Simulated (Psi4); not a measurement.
## Stability calculation of SnF$_{3}$ (charge −1)

SnF$_{3}$, charge −1, computed with HF/def2-SVP, RHF, core potentials def2 (Psi4 1.11).

A bond length was changed on purpose from its optimised value.

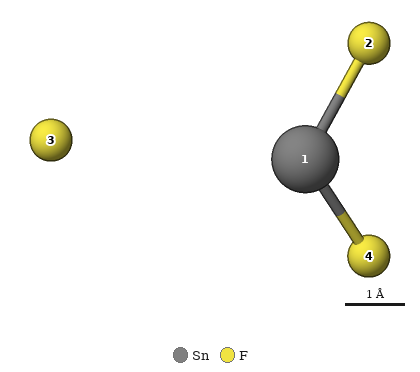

The structure as given in the input (ball-and-stick view, seen at a tilt; atoms are numbered from 1 in the order of the input). Sticks mark near contacts. Bond lengths as drawn: F–Sn 2.26 Å.

Input file (job.in)
```
memory 1600 mb

molecule {
  -1 1
  Sn     1.043244    -1.886999     1.120026
  F      3.215564    -1.928679     0.508096
  F     -1.050450     1.893510    -0.178070
  F     -0.067826    -3.748579     0.497096
}

set globals {
  basis def2-SVP
  reference rhf
  scf_type pk
  stability_analysis check
}

energy('scf')
```

Launched with:
```bash
psi4 -i job.in -o job.out -n 1
```

Log
```
Psi4 1.11 release

   => Loading Basis Set <=

    Name: DEF2-SVP
    Role: ORBITAL
    Keyword: BASIS

    !!!  WARNING: ECP capability is in beta. Please check occupations closely.  !!!

         ---------------------------------------------------------
                                   SCF
                              RHF Reference
                        1 Threads,   1525 MiB Core
         ---------------------------------------------------------

  ==> Geometry <==

    Molecular point group: c1
    Full point group: C1

    Geometry (in Angstrom), charge = -1, multiplicity = 1:

       Center              X                  Y                   Z               Mass
    ------------   -----------------  -----------------  -----------------  -----------------
         SN           0.110882274822    -0.201612522837     0.272034050568   119.902201630000
         F            2.283202274822    -0.243292522837    -0.339895949432    18.998403162730
         F           -1.982811725178     3.578896477163    -1.026061949432    18.998403162730
         F           -1.000187725178    -2.063192522837    -0.350895949432    18.998403162730

  Running in c1 symmetry.

  Rotational constants: A =      0.10942  B =      0.03976  C =      0.03136 [cm^-1]
  Rotational constants: A =   3280.20806  B =   1192.04103  C =    940.00811 [MHz]
  Nuclear repulsion =  142.370244731612217

  Charge       = -1
  Multiplicity = 1
  Electrons    = 50
  Nalpha       = 25
  Nbeta        = 25

  ==> Algorithm <==

  SCF Algorithm Type is PK.
  DIIS enabled.
  MOM disabled.
  Fractional occupation disabled.
  Guess Type is SAD.
  Energy threshold   = 1.00e-06
  Density threshold  = 1.00e-06
  Integral threshold = 1.00e-12

  ==> Primary Basis <==

  Basis Set: DEF2-SVP
    Blend: DEF2-SVP
    Number of shells: 28
    Number of basis functions: 68
    Number of Cartesian functions: 73
    Spherical Harmonics?: true
    Max angular momentum: 2

  Core potential: DEF2-SVP
    Number of shells: 4
    Number of ECP primitives: 18
    Number of ECP core electrons: 28
    Max angular momentum: 3

  ==> Integral Setup <==

  Using in-core PK algorithm.
   Calculation information:
      Number of atoms:                   4
      Number of AO shells:              28
      Number of primitives:             59
      Number of atomic orbitals:        73
      Number of basis functions:        68

      Integral cutoff                 1.00e-12
      Number of threads:                 1

  Performing in-core PK
  Using 5506062 doubles for integral storage.
  We computed 44798 shell quartets total.
  Whereas there are 82621 unique shell quartets.

  ==> DiskJK: Disk-Based J/K Matrices <==

    J tasked:                  Yes
    K tasked:                  Yes
    wK tasked:                  No
    Memory [MiB]:             1144
    Schwarz Cutoff:          1E-12

  Minimum eigenvalue in the overlap matrix is 7.4501745684E-02.
  Reciprocal condition number of the overlap matrix is 2.5559346242E-02.
    Using symmetric orthogonalization.

  ==> Pre-Iterations <==

  SCF Guess: Superposition of Atomic Densities via on-the-fly atomic UHF (no occupation information).

   -------------------------
    Irrep   Nso     Nmo
   -------------------------
     A         68      68
   -------------------------
    Total      68      68
   -------------------------

  ==> Iterations <==

                        Total Energy        Delta E     RMS |[F,P]|

   @RHF iter SAD:  -508.11384230911119   -5.08114e+02   0.00000e+00
   @RHF iter   1:  -511.14014611513056   -3.02630e+00   1.18094e-02 DIIS/ADIIS
   @RHF iter   2:  -511.26412879773909   -1.23983e-01   8.81779e-03 DIIS/ADIIS
   @RHF iter   3:  -511.37692780761040   -1.12799e-01   5.37362e-04 DIIS/ADIIS
   @RHF iter   4:  -511.37790615582190   -9.78348e-04   2.56401e-04 DIIS/ADIIS
   @RHF iter   5:  -511.37815348058058   -2.47325e-04   8.05065e-05 DIIS
   @RHF iter   6:  -511.37820967405889   -5.61935e-05   2.77803e-05 DIIS
   @RHF iter   7:  -511.37821805451802   -8.38046e-06   6.63966e-06 DIIS
   @RHF iter   8:  -511.37821852219156   -4.67674e-07   1.24814e-06 DIIS
   @RHF iter   9:  -511.37821853341103   -1.12195e-08   2.90570e-07 DIIS
  Energy and wave function converged.

    SO Integrals not on disk. Computing...done.
	Presorting SO-basis two-electron integrals.
	Sorting File: SO Ints (nn|nn) nbuckets = 1
	Constructing frozen core operators
	Starting first half-transformation.
	Sorting half-transformed integrals.
	First half integral transformation complete.
	Starting second half-transformation.
	Two-electron integral transformation complete.
	Starting first half-transformation.
	Sorting half-transformed integrals.
	First half integral transformation complete.
	Starting second half-transformation.
	Two-electron integral transformation complete.
    Lowest singlet (RHF->RHF) stability eigenvalues:
       A 0.090983         A 0.091056         A 0.094535         A 0.161759
       A 0.165229

    Lowest triplet (RHF->UHF) stability eigenvalues:
       A 0.044601         A 0.072762         A 0.088887         A 0.088894
       A 0.104153

  ==> Post-Iterations <==

    Orbital Energies [Eh]
    ---------------------

    Doubly Occupied:

       1A    -26.067193     2A    -26.066790     3A    -25.745543
       4A     -5.844930     5A     -4.034641     6A     -4.029202
       7A     -4.028096     8A     -1.316213     9A     -1.313820
      10A     -1.296883    11A     -1.295976    12A     -1.293417
      13A     -1.279166    14A     -1.270046    15A     -0.990705
      16A     -0.521265    17A     -0.439971    18A     -0.429757
      19A     -0.428008    20A     -0.421640    21A     -0.417829
      22A     -0.321293    23A     -0.132431    24A     -0.132401
      25A     -0.127538

    Virtual:

      26A      0.083328    27A      0.149643    28A      0.178763
      29A      0.359120    30A      0.444847    31A      0.470511
      32A      0.482564    33A      0.577336    34A      0.589248
      35A      0.596345    36A      0.670928    37A      0.749286
      38A      1.642342    39A      1.658846    40A      1.680516
      41A      1.683943    42A      1.695723    43A      1.739289
      44A      1.794471    45A      1.897697    46A      1.897825
      47A      1.907067    48A      1.957091    49A      2.059873
      50A      3.665799    51A      3.672277    52A      3.674063
      53A      3.675327    54A      3.675858    55A      3.677578
      56A      3.682994    57A      3.686252    58A      3.705711
      59A      3.744545    60A      3.968689    61A      3.968791
      62A      3.968833    63A      3.969653    64A      3.969653
      65A     14.939425    66A     15.115491    67A     15.429183
      68A     52.189132

    Final Occupation by Irrep:
              A
    DOCC [    25 ]
    NA   [    25 ]
    NB   [    25 ]

  @RHF Final Energy:  -511.37821853341103

   => Energetics <=

    Nuclear Repulsion Energy =            142.3702447316122175
    One-Electron Energy =               -1089.0074107025961894
    Two-Electron Energy =                 435.2589474375728855
    Total Energy =                       -511.3782185334110295

Computation Completed

Properties will be evaluated at   0.000000,   0.000000,   0.000000 [a0]

Properties computed using the SCF density matrix

 Multipole Moments:

 ------------------------------------------------------------------------------------
     Multipole            Electronic (a.u.)      Nuclear  (a.u.)        Total (a.u.)
 ------------------------------------------------------------------------------------

 L = 1.  Multiply by 2.5417464519 to convert [e a0] to [Debye]
 Dipole X            :          9.8658639           -7.2920082            2.5738557
 Dipole Y            :        -17.9196374           13.2587482           -4.6608892
 Dipole Z            :         20.7065184          -17.8899154            2.8166030
 Magnitude           :                                                    6.0234437

 ------------------------------------------------------------------------------------

	total time  =          4 seconds =       0.07 minutes

    Psi4 run time: 0:00:03.47
```

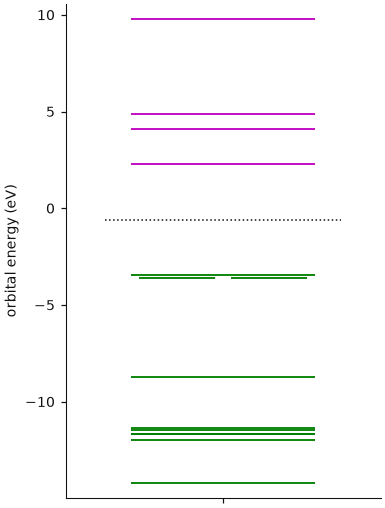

Orbital energies near the frontier; the dotted line parts filled from empty levels, and levels within 0.02 eV of each other stand side by side. Highest filled −3.47 eV, lowest empty 2.27 eV, 5.74 eV apart.

Summary

| quantity | value |
| --- | --- |
| outcome | converged |
| total energy | −511.378219 hartree |
| basis functions | 68 |
| HOMO | −3.47 eV |
| LUMO | 2.27 eV |
| hardware | 1 thread of AMD EPYC (Zen 3), 24 GiB of memory available, shared host |
| wall time | 4.8 s |
| peak memory | 0.33 GiB |
